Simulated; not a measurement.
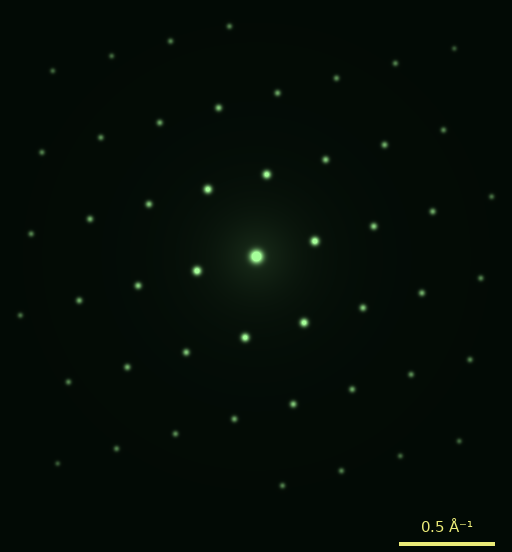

The pattern is a kinematic simulation for 200 kV electrons (no multiple scattering; isotropic B = 1 Å²).

It belongs to AcO, space group P-6m2 (No. 187), a = 3.604 Å, c = 3.424 Å (hexagonal axes). Structure: the geometry relaxed at fixed volume with DFT PBEsol, scalar-relativistic, plane waves, PAW; the starting structure was generated, so it need not be a known form of this composition.

Question: Which low-index zone axis gives this pattern?

Answer: The spots form a centred rectangular net whose two shortest vectors correspond to d = 3.12 Å and 2.31 Å, 68.3° apart. They index as 0 1 0 and 1 0 -1, so the zone axis is ±[101] (or an equivalent direction of <101>).

Time and hardware: a run of the PBEsol fixed-volume relaxation behind this (2 atoms in its input) took 13 s of wall time on 4 threads of Arm Neoverse V2. The host was shared with other jobs. The program was a development build.
